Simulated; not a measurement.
## Electronic structure of CH₅AlSe (SMILES C[Se][AlH2]) in real space

Input

```
basis:
  gaussian: {orbitals: def2-TZVPD}
crystal:
  periodic: [false, false, false]
  atoms:
    - {symbol: C, position_ang: [-0.732838, 0.216894, -0.386954]}
    - {symbol: Al, position_ang: [1.724954, 1.991249, 0.836816]}
    - {symbol: Se, position_ang: [0.606545, 1.461538, -1.102901]}
    - {symbol: H, position_ang: [-1.729960, 0.616372, -0.610406]}
    - {symbol: H, position_ang: [-0.620238, 0.092989, 0.697712]}
    - {symbol: H, position_ang: [-0.603680, -0.752811, -0.883740]}
    - {symbol: H, position_ang: [2.935435, 3.007935, 0.723291]}
    - {symbol: H, position_ang: [1.229629, 1.313737, 2.185948]}
hamiltonian: {xc: pbe0}
output: {forces: true, orbitals: {seedname: orbitals}}
```

Launched as:

```sh
dft run input.yaml --threads 2 --pin off --max-ram 4350MiB --events-out events.jsonl --progress --plain --runs-dir runs
```

Geometry: PBE0-D3(BJ)/def2-SVP.

Level of theory: isolated molecule in a Gaussian basis; Kohn-Sham density functional theory, functional PBE0.

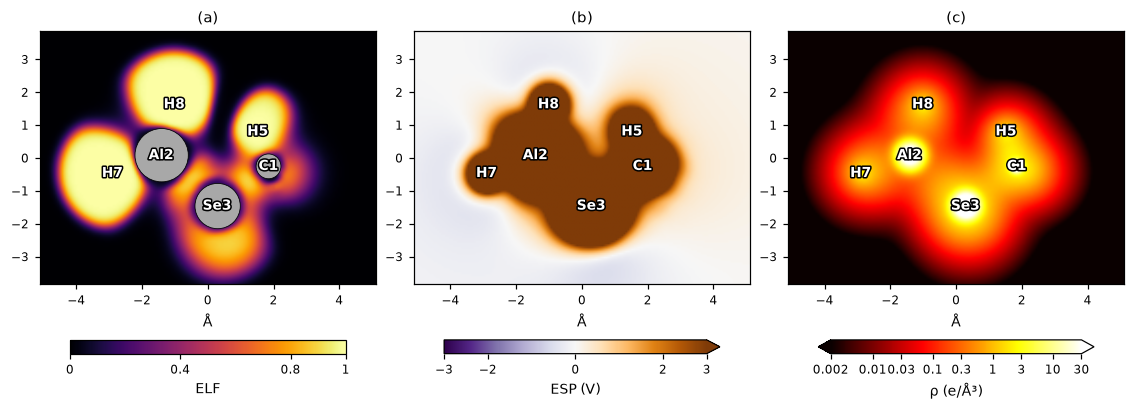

Figure 1. (a) electron localisation function; (b) molecular electrostatic potential; (c) electron density on the plane of atoms Se3, Al2 and H8. Grey discs cover the atomic cores in the ELF map.

Q: What does the map show?

A:
- The plane passes through C, Al, Se and H nuclei.
- C–Se (1.96 Å): ρ is about 0.97 e/Å³ halfway; the ELF peaks at about 0.90 between the atoms (a shared electron pair).
- Al–Se (2.30 Å): ρ at the midpoint is about 0.63 e/Å³; the ELF peaks at about 0.90 between the atoms: a polar covalent bond.
- C–H (1.10 Å): ρ at the midpoint is about 2 e/Å³; the ELF climbs to about 1 towards the hydrogen, as it does in any bond to H; a covalent bond by its length.
- Al–H (1.58 Å): ρ is about 0.56 e/Å³ halfway; the ELF climbs to about 1 towards the hydrogen.
- The ELF also peaks beside Se3, away from the bonds: lone-pair regions.
- In this plane, outside the dense part of the molecule, the potential is most negative (−0.5 V) near Se3.

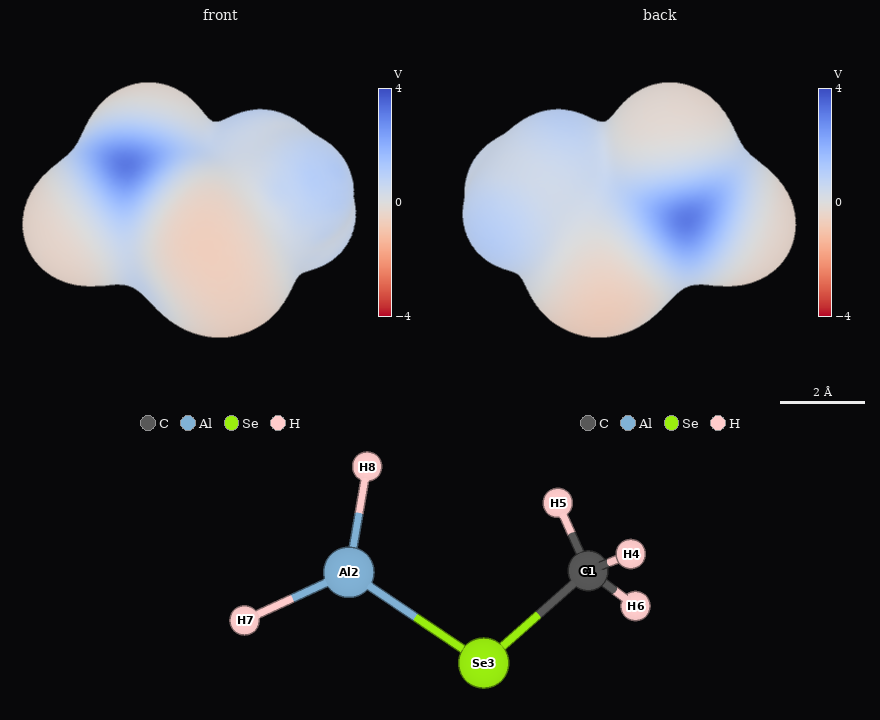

Figure 2. The molecular electrostatic potential painted on the density surface at 0.002 e/bohr³, seen from the front and from behind; the colour scale runs from red (negative) to blue (positive). The bare structure is drawn below in the same view.

Q: Which sites attract a positive test charge, and which a negative one?

A: A positive charge is drawn to the negative regions and a negative charge to the positive ones. The most negative region (about −0.7 V) lies over Se3, the most positive (about +3.0 V) over Al2.

Q: How polar is the molecule by this calculation?

A: Its dipole moment is 1.38 D.

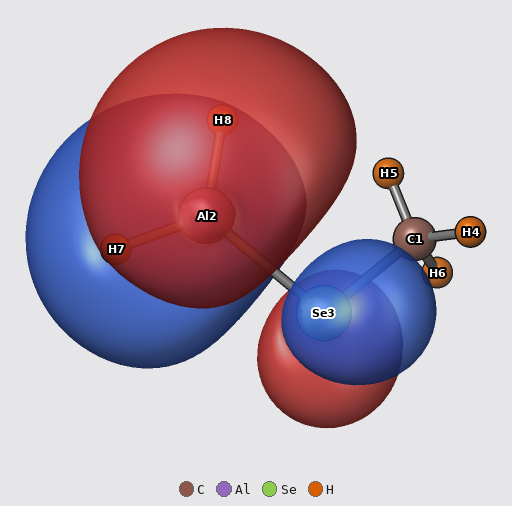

Figure 3. One frontier orbital at ±0.05 Å⁻³ᐟ² (red and blue are the two phases), seen at a tilt.

Q: Which orbital is it: HOMO or LUMO?

A: The LUMO, at −1.38 eV. Its weight (Hirshfeld) is mainly on Al2 (about 75 %) and Se3 (about 15 %).

Time and hardware: the run behind this (8 atoms in its input) needed 19 s of wall time on 2 threads of AMD EPYC (Zen 3). The host was shared with other jobs. The program was a development build.
